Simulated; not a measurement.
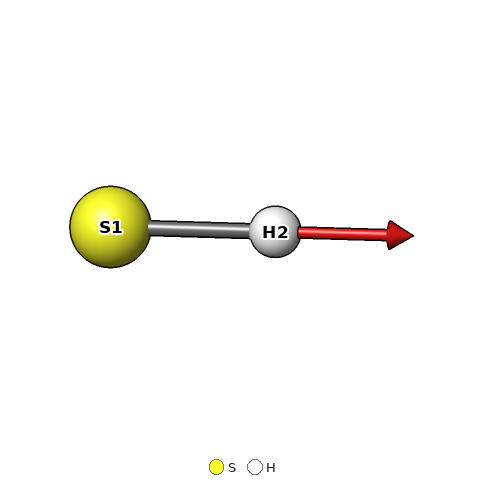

The arrows show one normal mode. Charge 0, doublet. Harmonic vibrations computed with UKS PBE0-D4/def2-TZVP at a stationary point of the same level.

> Describe the motion.

Mostly S–H stretching.

> Estimate its harmonic wavenumber.

2704 cm⁻¹; it is mode 1 of 1 counted from the lowest.

Cost: the PBE0-D4/def2-TZVP vibrational analysis behind this (2 atoms in its input) took 1.6 s on 4 threads of Arm Neoverse V1. The host was shared with other jobs. The program was a development build.
